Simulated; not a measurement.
# ClF2H2O2Ta: molecular dynamics, part 2 of 2

Purpose: to follow the molecule's vibrations and see whether its bonds hold. The start is relaxed first. Runs: 150 steps of 0.5 fs under a Langevin thermostat at 300 K; 150 steps of 0.5 fs under a Langevin thermostat at 400 K.

RKS PBE/def2-SVP. Earlier steps stand in the parts before.

## 7. Positions and forces

Extended XYZ, with forces in eV/Å:

```xyz
8
time_fs=9.5 T=196 dE=0.0729
Ta   -0.002   -0.166   -0.018    0.152    1.163    0.457
O     1.890   -0.159   -0.037    0.651   -0.058    0.224
H     2.581   -0.162    0.672   -0.724   -0.038   -0.540
O    -0.059   -0.355    1.871    0.027   -0.127    0.609
H    -0.075   -0.424    2.847   -0.109    0.074   -0.595
F    -0.081    0.191   -1.888    0.059   -0.116    0.013
F    -0.837    1.546    0.180    0.122   -0.558   -0.059
Cl   -1.039   -2.207   -0.338   -0.180   -0.341   -0.109
8
time_fs=19.0 T=105 dE=0.1699
Ta   -0.012   -0.173   -0.023    0.327    1.544    0.551
O     1.873   -0.115   -0.015    1.247    0.040    0.465
H     2.592   -0.013    0.680   -1.211   -0.217   -0.952
O    -0.039   -0.352    1.865    0.135   -0.204    0.823
H     0.138   -0.446    2.825   -0.294    0.100   -0.629
F    -0.094    0.201   -1.890    0.095   -0.167   -0.051
F    -0.803    1.556    0.186   -0.015   -0.561   -0.051
Cl   -1.018   -2.219   -0.331   -0.284   -0.536   -0.155
8
time_fs=28.0 T=89 dE=0.1854
Ta   -0.019   -0.174   -0.025    0.471    0.958    0.290
O     1.863   -0.084   -0.028    1.419    0.161    0.664
H     2.516    0.081    0.724   -1.159   -0.353   -1.159
O    -0.011   -0.354    1.859    0.147   -0.181    1.103
H     0.185   -0.412    2.821   -0.337    0.068   -0.742
F    -0.108    0.202   -1.892    0.089   -0.199   -0.049
F    -0.772    1.544    0.187   -0.351    0.024    0.042
Cl   -1.003   -2.240   -0.322   -0.278   -0.479   -0.150
8
time_fs=37.5 T=98 dE=0.1608
Ta   -0.024   -0.172   -0.027    0.593    0.044    0.126
O     1.869   -0.067   -0.067    1.108    0.226    1.230
H     2.374    0.096    0.802   -0.889   -0.396   -1.568
O     0.018   -0.356    1.863    0.023   -0.049    0.772
H     0.103   -0.344    2.838   -0.195   -0.009   -0.610
F    -0.120    0.192   -1.895    0.046   -0.208    0.032
F    -0.756    1.535    0.189   -0.560    0.486    0.110
Cl   -0.996   -2.275   -0.312   -0.125   -0.095   -0.092
8
time_fs=47.0 T=116 dE=0.1405
Ta   -0.025   -0.171   -0.026    0.617   -0.213    0.092
O     1.883   -0.053   -0.118    0.372   -0.074    1.631
H     2.267   -0.017    0.827   -0.471   -0.119   -1.683
O     0.047   -0.360    1.875   -0.147    0.016    0.072
H    -0.069   -0.297    2.840   -0.010   -0.026   -0.278
F    -0.135    0.179   -1.893   -0.045   -0.171    0.106
F    -0.766    1.542    0.202   -0.411    0.175    0.062
Cl   -0.992   -2.316   -0.306    0.095    0.413   -0.002
8
time_fs=56.0 T=113 dE=0.1522
Ta   -0.022   -0.170   -0.027    0.542    0.037    0.002
O     1.886   -0.042   -0.159    0.336   -0.488    1.796
H     2.313   -0.171    0.765   -0.624    0.255   -1.736
O     0.070   -0.364    1.873   -0.280   -0.007   -0.106
H    -0.246   -0.281    2.785    0.074   -0.017    0.030
F    -0.151    0.162   -1.891   -0.156   -0.072    0.002
F    -0.792    1.554    0.217   -0.127   -0.437   -0.048
Cl   -0.985   -2.345   -0.300    0.234    0.729    0.061
8
time_fs=65.5 T=130 dE=0.1395
Ta   -0.017   -0.169   -0.029    0.361    0.194    0.255
O     1.870   -0.046   -0.189    0.787   -0.626    0.989
H     2.492   -0.316    0.560   -0.940    0.450   -1.020
O     0.088   -0.368    1.867   -0.287   -0.060   -0.217
H    -0.341   -0.298    2.728    0.000   -0.003    0.348
F    -0.171    0.137   -1.888   -0.280    0.063   -0.286
F    -0.830    1.554    0.232    0.106   -0.821   -0.161
Cl   -0.965   -2.359   -0.295    0.252    0.803    0.093
8
time_fs=75.0 T=167 dE=0.1051
Ta   -0.011   -0.166   -0.034   -0.073   -0.266    0.606
O     1.845   -0.067   -0.214    1.231   -0.391    0.270
H     2.599   -0.402    0.336   -0.731    0.354   -0.356
O     0.082   -0.381    1.869   -0.222   -0.035   -0.353
H    -0.349   -0.339    2.730   -0.032   -0.011    0.330
F    -0.206    0.121   -1.891   -0.336    0.125   -0.398
F    -0.869    1.514    0.242    0.012   -0.368   -0.159
Cl   -0.935   -2.348   -0.290    0.150    0.592    0.060
```

On run 1: Against a set 300 K the second half averages 139 K with a spread of 17 K; 16 meV/atom has gone into potential energy, and a thermostat that acts over some 1000 fs has not made it up in 75 fs. The bonding pattern survives the run.

## 8. Run 2

150 steps of 0.5 fs under a Langevin thermostat at 400 K, starting from the last frame of an earlier run, with new velocities. H is given a mass of 3.016 u.

The input, input.yaml:

```yaml
crystal:
  periodic: [false, false, false]
  atoms:
    - { symbol: Ta, position_ang: [-0.010595, -0.166021, -0.033824] }
    - { symbol: O, position_ang: [1.844968, -0.067313, -0.213893] }
    - { symbol: H, position_ang: [2.599416, -0.402324, 0.336198] }
    - { symbol: O, position_ang: [0.082053, -0.380868, 1.868624] }
    - { symbol: H, position_ang: [-0.348836, -0.339048, 2.729582] }
    - { symbol: F, position_ang: [-0.206166, 0.121319, -1.890526] }
    - { symbol: F, position_ang: [-0.868938, 1.513868, 0.242429] }
    - { symbol: Cl, position_ang: [-0.935197, -2.34787, -0.290325] }
basis:
  gaussian: { orbitals: def2-SVP }
hamiltonian:
  xc: pbe
md:
  timestep: 0.5
  n_steps: 150
  ensemble: nvt_langevin
  temperature: 400.0
  initial_velocities: maxwell_boltzmann
  seed: 504076
  friction: 0.01
  masses: [{ species: H, mass: 3.016 }]
```

Launch:

```bash
dft run input.yaml --threads 2 --pin off --max-ram 3072MiB --backend cpu --events-out ev --progress --plain --runs-dir out
```

The log of the run, shortened:

```text
Warning: RAYON_NUM_THREADS=2 ignored (pool sized by the plan → 2); use --threads N
[...]
Functional definition: PBE
[...]
1197 factors; their error is unknown
[...]
mean field -23618.32905105 eV, -867.9575835478 hartree, gradient 6.0e-5 eV, S^2 0.000000; 0 other end points of the search recorded, 0 dependent functions left out
[...]
reference -23618.32911579 eV, -867.9575859269 hartree; 33, 33 occupied and 83, 83 virtual orbitals, 1197 factors
md step     0: t =     0.00 fs  T =   350.0 K  F+E_penalty+E_count = -23618.32905105 eV  E_kin = 0.361928 eV  (30 SCF iters)
[...]
md step    18: t =     9.00 fs  T =   270.2 K  F+E_penalty+E_count = -23618.23415360 eV  E_kin = 0.279388 eV  (31 SCF iters)
[...]
md step    36: t =    18.00 fs  T =   318.3 K  F+E_penalty+E_count = -23618.22012261 eV  E_kin = 0.329143 eV  (31 SCF iters)
[...]
md step    54: t =    27.00 fs  T =   301.3 K  F+E_penalty+E_count = -23618.21666376 eV  E_kin = 0.311555 eV  (31 SCF iters)
[...]
md step    72: t =    36.00 fs  T =   274.6 K  F+E_penalty+E_count = -23618.18868152 eV  E_kin = 0.284000 eV  (31 SCF iters)
md step    73: t =    36.50 fs  T =   290.4 K  F+E_penalty+E_count = -23618.19421998 eV  E_kin = 0.300251 eV  (31 SCF iters)
md step    74: t =    37.00 fs  T =   277.7 K  F+E_penalty+E_count = -23618.20135647 eV  E_kin = 0.287184 eV  (31 SCF iters)
```

## 9. The output, continued: dynamics from the last frame of an earlier run

Output, continued, shortened:

```text
md step    75: t =    37.50 fs  T =   277.4 K  F+E_penalty+E_count = -23618.20866388 eV  E_kin = 0.286853 eV  (31 SCF iters)
[...]
md step    94: t =    47.00 fs  T =   287.0 K  F+E_penalty+E_count = -23618.34463748 eV  E_kin = 0.296797 eV  (30 SCF iters)
[...]
md step   113: t =    56.50 fs  T =   246.8 K  F+E_penalty+E_count = -23618.24754472 eV  E_kin = 0.255239 eV  (31 SCF iters)
[...]
md step   132: t =    66.00 fs  T =   164.9 K  F+E_penalty+E_count = -23618.14214079 eV  E_kin = 0.170497 eV  (31 SCF iters)
[...]
md step   149: t =    74.50 fs  T =   228.3 K  F+E_penalty+E_count = -23618.12052304 eV  E_kin = 0.236049 eV  (31 SCF iters)
[...]
md step   150: t =    75.00 fs  T =   214.8 K  F+E_penalty+E_count = -23618.11791766 eV  E_kin = 0.222128 eV  (32 SCF iters)
Total energy: -23618.11798275 eV, -867.9498269308 hartree
Atom 0 at     0.038720    -0.210028    -0.002370 Å, force     1.908023     1.481279     0.678775 eV/Å
Atom 1 at     1.959249    -0.069390    -0.120892 Å, force    -1.742649    -0.593778    -1.006034 eV/Å
Atom 2 at     2.570039     0.256385     0.536390 Å, force     0.630844     0.236884     0.793187 eV/Å
Atom 3 at    -0.011335    -0.602507     1.914306 Å, force     0.129795     0.818741    -0.893162 eV/Å
Atom 4 at    -0.402781    -1.258725     2.509144 Å, force    -0.048363    -0.081955     0.047528 eV/Å
Atom 5 at    -0.404154    -0.055156    -1.879467 Å, force     0.258906    -0.041341     0.821263 eV/Å
Atom 6 at    -0.573367     1.552388     0.272310 Å, force    -0.309266    -0.126844     0.063906 eV/Å
Atom 7 at    -0.950648    -2.242477    -0.115857 Å, force    -0.827290    -1.692986    -0.505464 eV/Å
Dipole moment:     0.317973    -0.108791     0.630397 e Å
```

It took 3.5 min on 2 threads of Intel Xeon 6975P-C (Granite Rapids), shared host; peak memory 0.18 GiB.

## 10. The trajectory

The trajectory, every 6 steps (energies from step 0):

```csv
time (fs),T (K),potential energy change (meV/atom)
0.0,350,0.0
3.0,286,2.6
6.0,306,6.6
9.0,270,11.9
12.0,270,14.4
15.0,303,17.6
18.0,318,13.6
21.0,361,11.6
24.0,288,11.4
27.0,301,14.0
30.0,282,18.5
33.0,255,18.6
36.0,275,17.5
39.0,335,11.9
42.0,300,5.9
45.0,334,-0.6
48.0,275,-2.0
51.0,311,0.8
54.0,259,6.3
57.0,281,11.1
60.0,220,16.9
63.0,166,20.6
66.0,165,23.4
69.0,199,24.3
72.0,193,24.4
75.0,215,26.4
```

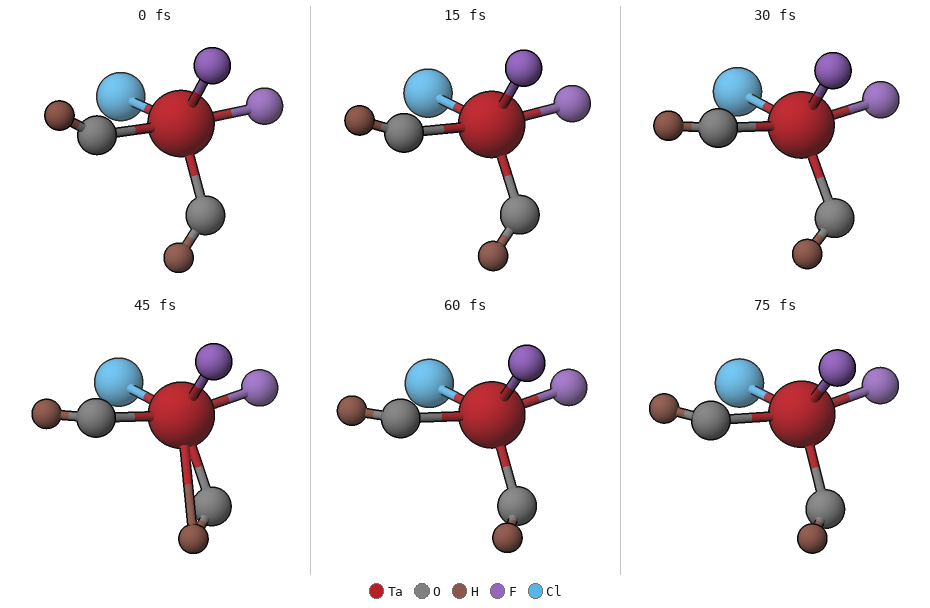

The system at six times, viewed from a chosen angle. Sticks join atoms within a bonding distance in each frame.

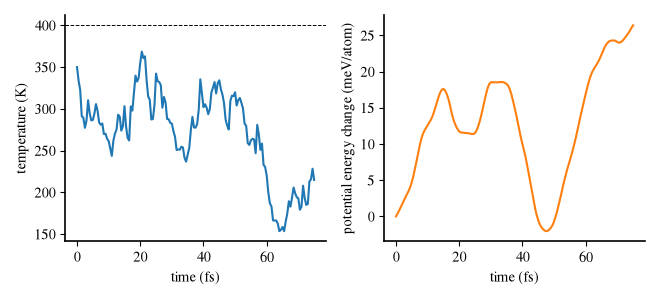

Time series of the run, each on its own scale. The dashed line is the set temperature.

## 11. Snapshots as a file

Positions (Å) and forces (eV/Å):

```xyz
8
time_fs=9.5 T=264 dE=0.0978
Ta    0.007   -0.158   -0.037   -1.281   -0.932    1.941
O     1.842   -0.043   -0.248    0.477    0.102   -0.506
H     2.570   -0.292    0.324    0.596   -0.136    0.523
O     0.061   -0.381    1.926   -0.367   -0.008   -0.992
H    -0.338   -0.488    2.818    0.297    0.071   -0.657
F    -0.236    0.082   -1.890   -0.285    0.052   -0.260
F    -0.837    1.523    0.228    0.070   -0.313   -0.178
Cl   -0.985   -2.382   -0.274    0.493    1.165    0.129
8
time_fs=19.0 T=333 dE=0.0995
Ta    0.017   -0.152   -0.029   -0.642   -1.579    1.329
O     1.874   -0.003   -0.302    0.275   -0.179    0.248
H     2.594   -0.188    0.332   -0.070    0.068   -0.039
O     0.010   -0.377    1.920    0.264    0.060   -1.785
H    -0.274   -0.634    2.803   -0.108   -0.086    0.208
F    -0.288    0.048   -1.884   -0.176    0.010   -0.023
F    -0.794    1.514    0.229   -0.207    0.321   -0.130
Cl   -1.023   -2.399   -0.266    0.664    1.385    0.193
8
time_fs=28.0 T=308 dE=0.1281
Ta    0.023   -0.157   -0.014    0.463   -1.375   -1.620
O     1.926    0.018   -0.344   -0.417   -0.348    1.113
H     2.597   -0.069    0.385   -0.542    0.103   -0.635
O    -0.040   -0.366    1.851    0.231   -0.738    1.115
H    -0.232   -0.782    2.721    0.055    0.317   -0.590
F    -0.338    0.019   -1.889   -0.005   -0.051    0.532
F    -0.768    1.499    0.241   -0.441    0.841   -0.132
Cl   -1.037   -2.390   -0.247    0.657    1.250    0.217
8
time_fs=37.5 T=277 dE=0.1204
Ta    0.032   -0.170   -0.007    0.194   -0.120   -3.056
O     1.937    0.004   -0.329   -1.084   -0.245    0.429
H     2.564    0.080    0.412    0.167   -0.010    0.053
O    -0.066   -0.403    1.819    0.461   -0.294    1.182
H    -0.239   -0.941    2.593   -0.221   -0.280    0.595
F    -0.367   -0.014   -1.897    0.108   -0.037    0.861
F    -0.752    1.514    0.263   -0.123    0.194   -0.225
Cl   -1.024   -2.356   -0.232    0.497    0.792    0.162
8
time_fs=47.0 T=287 dE=-0.0156
Ta    0.040   -0.185   -0.015   -1.004    0.300   -0.566
O     1.892   -0.018   -0.278    0.100   -0.181   -0.199
H     2.536    0.202    0.406    0.459    0.039    0.336
O    -0.057   -0.472    1.855    0.330   -0.130    0.334
H    -0.295   -1.077    2.576   -0.071    0.053    0.015
F    -0.380   -0.032   -1.875    0.046   -0.002    0.276
F    -0.724    1.521    0.262   -0.014   -0.093   -0.134
Cl   -0.996   -2.314   -0.197    0.155    0.013   -0.062
8
time_fs=56.0 T=263 dE=0.0747
Ta    0.042   -0.197   -0.018   -1.408    0.992    1.979
O     1.877   -0.040   -0.211    1.304    0.077    0.043
H     2.549    0.292    0.418   -0.077   -0.197   -0.140
O    -0.065   -0.540    1.905    0.284    0.269   -0.688
H    -0.344   -1.180    2.587    0.015    0.236   -0.288
F    -0.377   -0.030   -1.845   -0.072    0.009   -0.528
F    -0.699    1.545    0.249    0.161   -0.632   -0.053
Cl   -0.970   -2.281   -0.162   -0.207   -0.754   -0.326
8
time_fs=65.5 T=153 dE=0.1831
Ta    0.041   -0.205   -0.015    0.420    1.716    2.425
O     1.914   -0.055   -0.159    0.394    0.041    0.089
H     2.584    0.305    0.465   -0.345   -0.305   -0.258
O    -0.047   -0.588    1.932    0.248    0.724   -1.234
H    -0.387   -1.248    2.560   -0.014    0.084   -0.147
F    -0.382   -0.038   -1.845   -0.009    0.015   -0.388
F    -0.647    1.555    0.253    0.011   -0.625    0.012
Cl   -0.946   -2.243   -0.136   -0.703   -1.649   -0.499
8
time_fs=75.0 T=215 dE=0.2111
Ta    0.039   -0.210   -0.002    1.908    1.481    0.679
O     1.959   -0.069   -0.121   -1.743   -0.594   -1.006
H     2.570    0.256    0.536    0.631    0.237    0.793
O    -0.011   -0.603    1.914    0.130    0.819   -0.893
H    -0.403   -1.259    2.509   -0.048   -0.082    0.048
F    -0.404   -0.055   -1.879    0.259   -0.041    0.821
F    -0.573    1.552    0.272   -0.309   -0.127    0.064
Cl   -0.951   -2.243   -0.116   -0.827   -1.693   -0.505
```

Reading of run 2. Against a set 400 K the second half averages 250 K, going from 277 to 215 K over that half; 13 meV/atom has gone into potential energy, and a thermostat that acts over some 100 fs has not made it up in 75 fs. No bond forms or breaks.

## 12. Outcome

The summary covers parts 1 to 2.

| quantity | value |
| --- | --- |
| relaxation of the start | 15 moves, 0.791 eV lower |
| run 1: length | 150 steps of 0.5 fs |
| run 1: temperature, first and last step | 262 and 167 K |
| run 1: temperature, second half | mean 139 K, from 98 to 179 K |
| run 1: potential energy, second half | +16 meV/atom from this run's first step |
| run 1: bonds formed or broken | 0 |
| run 2: length | 150 steps of 0.5 fs |
| run 2: temperature, first and last step | 350 and 215 K |
| run 2: temperature, second half | mean 250 K, from 153 to 335 K |
| run 2: potential energy, second half | +13 meV/atom from this run's first step |
| run 2: bonds formed or broken | 0 |

Mean temperatures of the second halves: 139 K, 250 K. No bond formed or broke in any run. Averages from a run of 75 fs with 8 atoms are rough.
